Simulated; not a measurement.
## Electronic structure of CH$_{6}$OSi···CH$_{5}$N in real space

Input file:

```
crystal:
  periodic: [false, false, false]
  atoms:
    - { symbol: Si, position_ang: [0.313285, 1.612906, 0.456361] }
    - { symbol: H, position_ang: [1.663756, 1.084427, 0.51864] }
    - { symbol: O, position_ang: [-0.607552, 0.807801, -0.702098] }
    - { symbol: C, position_ang: [-0.327618, 0.892012, -2.097618] }
    - { symbol: H, position_ang: [0.390266, 3.076896, 0.109144] }
    - { symbol: H, position_ang: [-0.392885, 1.456009, 1.762541] }
    - { symbol: H, position_ang: [1.189976, -0.779905, 0.596612] }
    - { symbol: "N", position_ang: [0.774349, -1.352916, 1.334366] }
    - { symbol: C, position_ang: [-0.456347, -2.036895, 0.912682] }
    - { symbol: H, position_ang: [0.65728, 0.437105, -2.355425] }
    - { symbol: H, position_ang: [-0.326004, 1.944704, -2.462957] }
    - { symbol: H, position_ang: [-1.114683, 0.336277, -2.645944] }
    - { symbol: H, position_ang: [0.608744, -0.732514, 2.13222] }
    - { symbol: H, position_ang: [-0.996393, -2.406673, 1.813424] }
    - { symbol: H, position_ang: [-0.21257, -2.937632, 0.300965] }
    - { symbol: H, position_ang: [-1.163404, -1.4016, 0.326886] }
basis:
  gaussian: { orbitals: def2-SVP }
hamiltonian:
  xc: blyp
  dispersion: d4
relax:
  f_tol: 0.03
  max_steps: 50
output:
  orbitals: {}
```

Run with:

```sh
dft run input.yaml --threads 4 --pin off --max-ram 5120MiB --backend cpu --events-out ev --progress --plain --runs-dir out
```

The fields are those of the run's last geometry, not of the input's.

Theory: RKS BLYP-D4/def2-SVP.

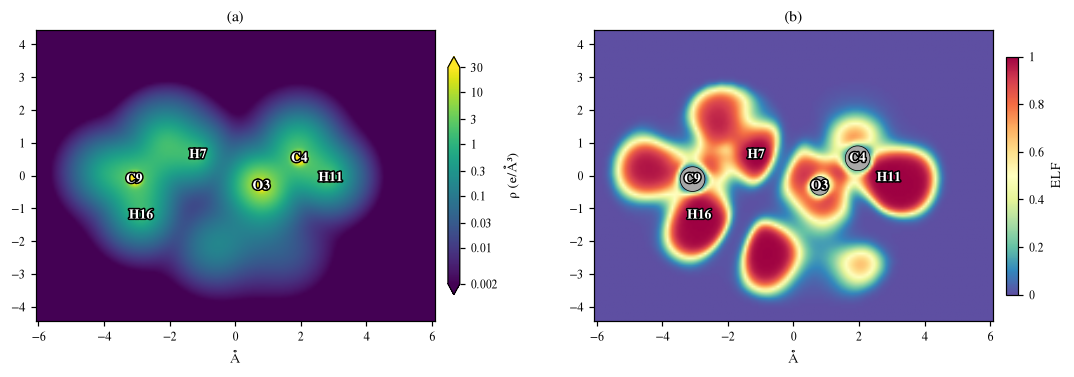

Figure 1. (a) electron density; (b) electron localisation function on the plane of atoms O3, C4 and H11. Grey discs cover the atomic cores in the ELF map.

> What do the fields say about this system?

Atoms in the plane: O, C and H.
O3···H7 (2.17 Å): the density falls to about 0.13 e/Å³ on the way; the ELF dips to about 0.10 between them; by its geometry a hydrogen bond between the two molecules, with no shared pair.
C–O (1.43 Å): ρ at the midpoint is about 1.9 e/Å³, with its minimum of 1.6 e/Å³ about 0.5 Å from C; the ELF peaks at about 0.90 between the atoms, as expected for a polar covalent bond.
C–H (1.11 Å): ρ at the midpoint is about 1.9 e/Å³; the ELF climbs to about 1 towards the hydrogen, as it does in any bond to H; an ordinary covalent bond to hydrogen.
The ELF also peaks beside N8, away from the bonds: lone-pair regions.

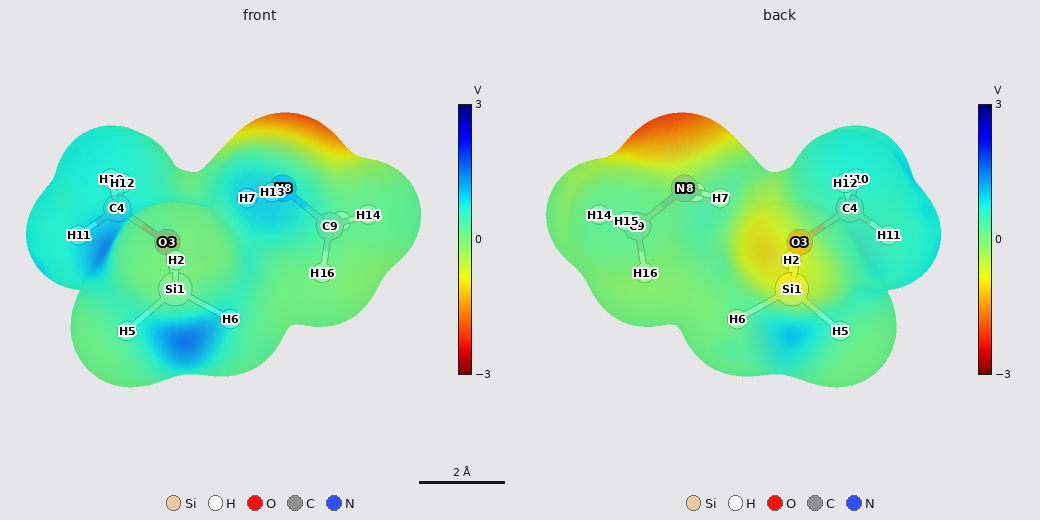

Figure 2. The electrostatic potential painted on the density surface at 0.002 e/bohr³, seen from the front and from behind; the colour scale runs from red (negative) to blue (positive).

> Which sites attract a positive test charge, and which a negative one?

A positive charge is drawn to the negative regions and a negative charge to the positive ones. The most negative region (about −2.0 V) lies over N8, the most positive (about +1.5 V) over Si1. N8 is a likely acceptor of a hydrogen bond.

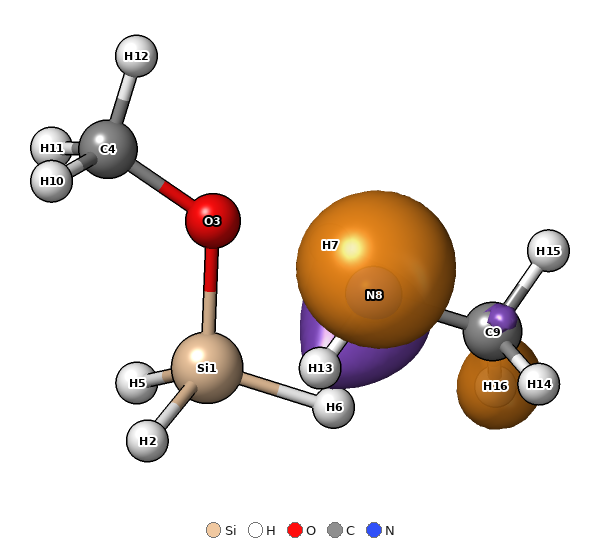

Figure 3. The HOMO at ±0.2 Å⁻³ᐟ² (orange and purple are the two phases), seen at a tilt.

> Describe this orbital and give its energy.

Its weight (Hirshfeld) is mainly on N8 (about 70 %), C9 (about 10 %) and H16 (about 5 %); largely a lone pair of N8. Its energy is −4.62 eV.

The BLYP-D4/def2-SVP relaxation behind this (16 atoms in its input) needed 1.7 min of wall time on 4 threads of Arm Neoverse N1, with a peak memory of 0.19 GiB. The host was shared, and the program was a development build.
